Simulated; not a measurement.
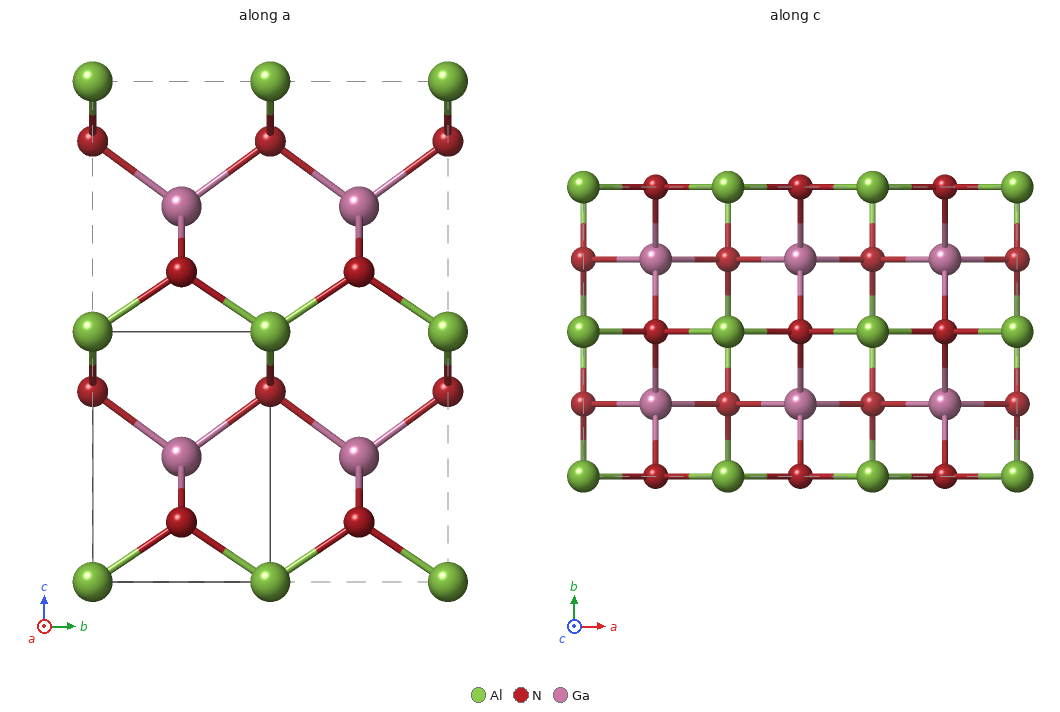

View along the a axis and along the c axis, drawn as a ball-and-stick model. One conventional unit cell is drawn solid; the view covers 3×2×2 cells.

AlGaN2, space group P-4m2 (No. 115), a = 3.14 Å, b = 3.14 Å, c = 4.42 Å, α = 90.00°, β = 90.00°, γ = 90.00°.

Level of theory and settings: difference of finished runs, DFT, r2SCAN, plane waves, PAW, a basis cut at 500 eV.

Is the electronic structure metallic or gapped?

An insulator at this level, with a gap of 3.37 eV.

The starting point was a structure type filled with these elements by a generator (whether the compound takes this form wasn't checked). Earlier steps of the study may have refined or changed the cell and positions. A calculation with the program used it as input.
